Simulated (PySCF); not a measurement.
## Electronic structure of C₂H₆F₂Si (SMILES C[Si](C)(F)F) in real space

The calculation's input:

```
{"job": {"kind": "nmr", "xc": "PBE0", "basis": "pcSseg-1"}, "charge": 0, "multiplicity": 1}
Si     0.520585    -0.012710     0.408023
F      0.482298    -0.015201     2.030279
F      2.094943    -0.026717     0.016252
C     -0.238267     1.558878    -0.203842
H     -1.295258     1.623951     0.097309
H     -0.190898     1.615774    -1.302195
H      0.288899     2.433039     0.207334
C     -0.266098    -1.568994    -0.208440
H     -0.253503    -1.606767    -1.308628
H     -1.313590    -1.633935     0.124223
H      0.268939    -2.452817     0.170585
```

Launched as:

```sh
OMP_NUM_THREADS=1 python probes_run.py task.json out
```

Geometry: PBE0-D3(BJ)/def2-SVP.

Computed with PBE0/pcSseg-1, SCF density, gas phase, non-relativistic (PySCF 2.14.0).

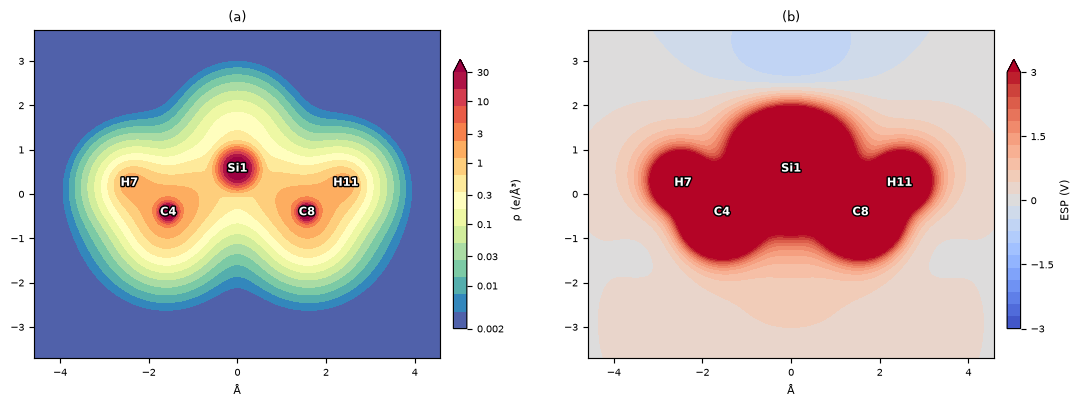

Figure 1. (a) electron density; (b) electrostatic potential on the plane of atoms Si1, C4 and H7.

> What do the fields say about this system?

Atoms in the plane: Si, C and H. C–Si (1.85 Å): ρ is about 1 e/Å³ halfway. C–H (1.10 Å): the density is about 1.9 e/Å³ at the midpoint. In this plane, outside the dense part of the molecule, the potential is most negative (−0.7 V) near F3, which lies off the plane.

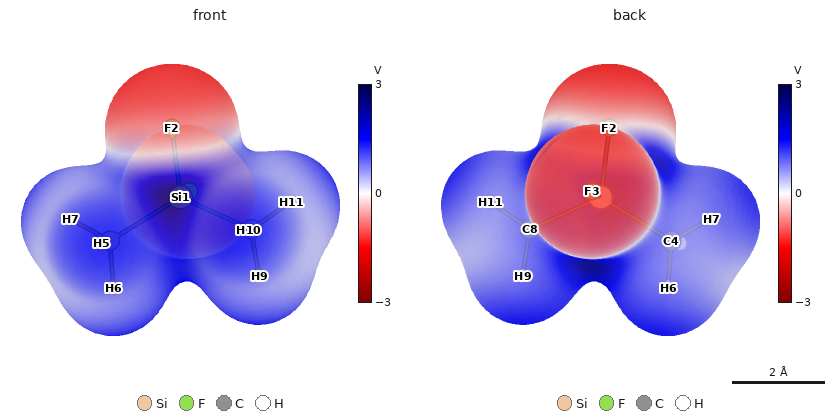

Figure 2. The molecular electrostatic potential painted on the density surface at 0.004 e/bohr³, seen from the front and from behind; the colour scale runs from red (negative) to blue (positive).

> Describe the electrostatic potential map.

The most negative region (about −1.2 V, or −28 kcal/mol for a unit charge) lies over F2 and F3, the most positive (about +2.4 V, or +55 kcal/mol for a unit charge) over Si1.

Timing: the PBE0/pcSseg-1 NMR shielding run behind this (11 atoms in its input) needed 30 s (wall time) on one thread of AMD EPYC, with a peak memory of 0.66 GiB. The host was shared with other jobs.
